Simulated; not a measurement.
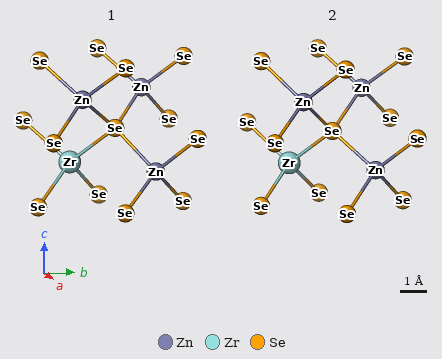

Two geometries of a defect cell of composition Zn₃₁ZrSe₃₂ (cell charge −1), drawn at one scale. One is the start of a relaxation, the other its converged end. A ball-and-stick model of the atoms within 4.2 Å of the atom that moves most (axes of the cell of the calculation (origin shifted)), seen slightly off an axis.

The calculation used DFT, PBEsol, PAW, plane waves. (plane-wave cutoff 420 eV; k-point mesh 1 × 1 × 1; mesh shifted by (0.25, 0.25, 0.25); collinear spin; atoms relaxed in a fixed cell; force threshold 0.03 eV/Å; at most 80 steps)

Q: Which geometry has the lower energy?

A: Structure 1 is the relaxed one. The atoms of the start lie slightly off their symmetric places, so part of the fall in energy undoes that. The largest move is that of a Se atom, 0.23 Å along [1 1 1]. Largest moves by element: Se 0.23 Å, Zn 0.11 Å, Zr 0.07 Å. The lattice vectors keep their values. Among the contacts that change: Se–Zr 2.428 → 2.597 Å, Se–Zr 2.450 → 2.596 Å, Se–Zr 2.473 → 2.596 Å, Se–Zn 2.468 → 2.437 Å. Among the angles between lasting bonds that change: Se–Zn–Se 111.6° → 104.5°, Se–Zn–Se 110.6° → 104.4°, Se–Zn–Se 109.9° → 104.3°. The energy falls by 0.785 eV per cell of the calculation in 4 geometry steps. Largest force component: 1.2 eV/Å at the start, 0.029 eV/Å at the end.

Limits of the set-up: the cell is charged, on a uniform background, and energies carry no finite-size correction.

Time and hardware: the PBEsol relaxation behind this (64 atoms in its input) took 22 s of wall time on one NVIDIA GB300 GPU, with 8 threads of Arm Neoverse V2. Command: `dft run in.yaml --threads 8 --pin off --max-ram 118750MiB --runs-dir r --events-out ev --progress --plain --backend cuda --devices 0,`. The host was shared, and the program was a development build.
